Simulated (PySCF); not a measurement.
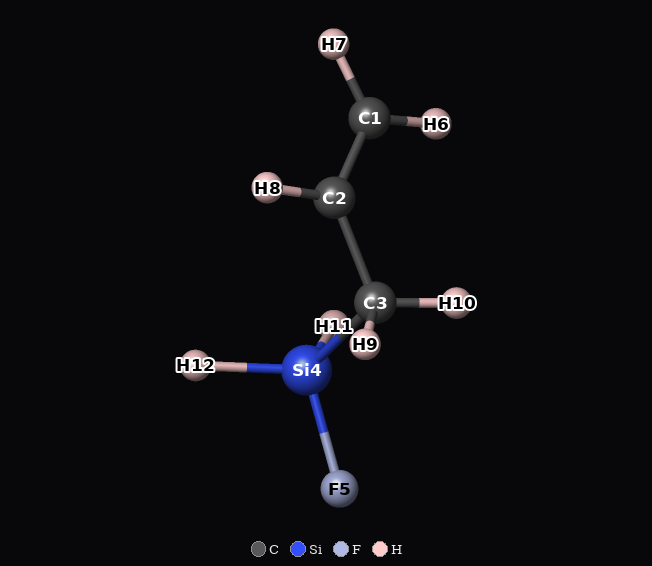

The geometry was computed by an optimisation with PBE0-D3(BJ)/def2-SVP. No frequency run is at hand to confirm it as a minimum. Properties computed with B3LYP/6-31G* indirect spin-spin coupling, non-relativistic, gas phase (PySCF 2.14.0). Isotopes: 13C, 19F, 1H, 29Si.

Give the spin–spin coupling constants of these pairs, with the number of bonds between them: C3/Si4, Si4/H12, Si4/H10, C2/F5.

| pair | bonds apart | J (Hz) |
| --- | --- | --- |
| C3, Si4 | 1 | −63.3 |
| Si4, H12 | 1 | −197.5 |
| Si4, H10 | 2 | 10.3 |
| C2, F5 | 3 | 2.8 |

Density functionals are unreliable for couplings to fluorine, so those rows may be far off.

Time and hardware: the B3LYP/6-31G* indirect spin-spin coupling run behind this (12 atoms in its input) took 7.5 s (wall time) on one thread of Arm Neoverse V1, with a peak memory of 0.49 GiB. The host was shared, so the time is rough.
